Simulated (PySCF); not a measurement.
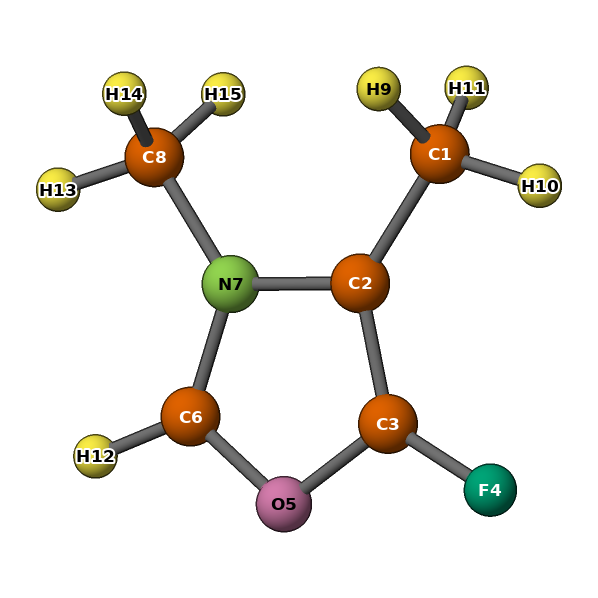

The questions are on ESP-fitted charges. Charge +1, singlet. The geometry was computed by an optimisation with PBE0-D3(BJ)/def2-SVP. No frequency run is at hand to confirm it as a minimum. Level of theory: PBE0/pcSseg-1 in benzene (IEF-PCM) (PySCF 2.14.0).

List the ESP-fitted charges.

| atom | value (e) |
| --- | --- |
| C1 | −0.64 |
| C2 | 0.04 |
| C3 | 0.42 |
| F4 | −0.08 |
| O5 | −0.15 |
| C6 | 0.10 |
| N7 | 0.16 |
| C8 | −0.49 |
| H9 | 0.23 |
| H10 | 0.24 |
| H11 | 0.23 |
| H12 | 0.25 |
| H13 | 0.21 |
| H14 | 0.23 |
| H15 | 0.23 |

Cost: the PBE0/pcSseg-1 NMR shielding run behind this (15 atoms in its input) needed 64 s (wall time) on one thread (processor not recorded).
